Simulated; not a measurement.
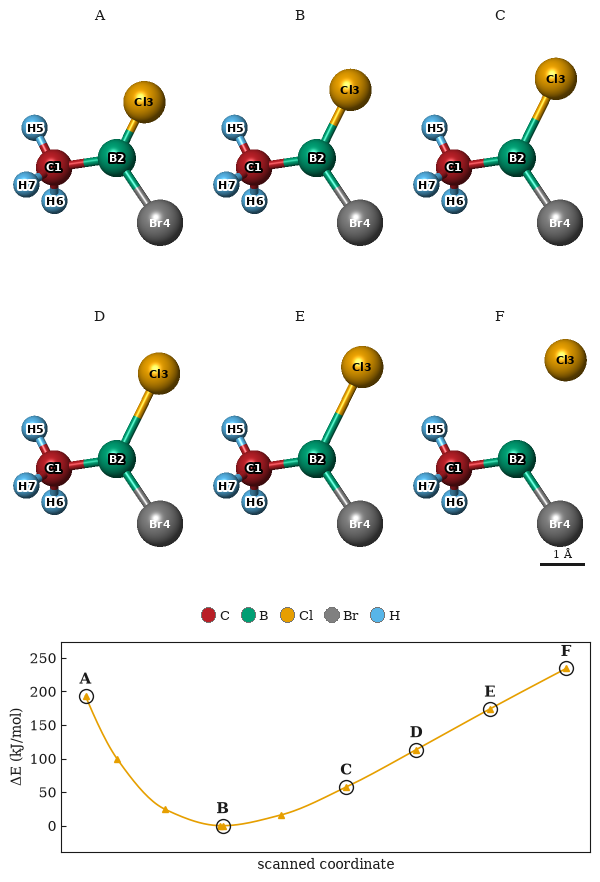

A scan of CH3BBrCl along one coordinate. A ball-and-stick model, seen at a tilt.

Computed with an electronic-structure code: PBE0-D4, basis def2-TZVPP, on geometries moved rigidly from the minimum at PBE0-D4/def2-TZVP. Energies are counted from the PBE0-D4/def2-TZVP minimum geometry at the same level.

**What is being scanned?**

The B2–Cl3 distance is varied, with the rest of the molecule carried along rigidly. In the frames the distance is 1.431 Å (A), 1.745 Å (B), 2.027 Å (C), 2.187 Å (D), 2.355 Å (E), 2.530 Å (F). Of the computed points the lowest is at the distance 1.745 Å, 0.0 kJ/mol. At the ends of the scan the energy is 193.1 kJ/mol (1.431 Å) and 234.3 kJ/mol (2.530 Å). The curvature at the lowest point is about 24 eV/Å² (3.8 mdyn/Å). The well is steeper on the short side, as for any bond.

Cost: 10 timed runs behind this (inputs of 7 atoms) took 1.9 to 2 s of wall time each (median 1.9 s), on 4 threads (processor not recorded). The program was a development build.
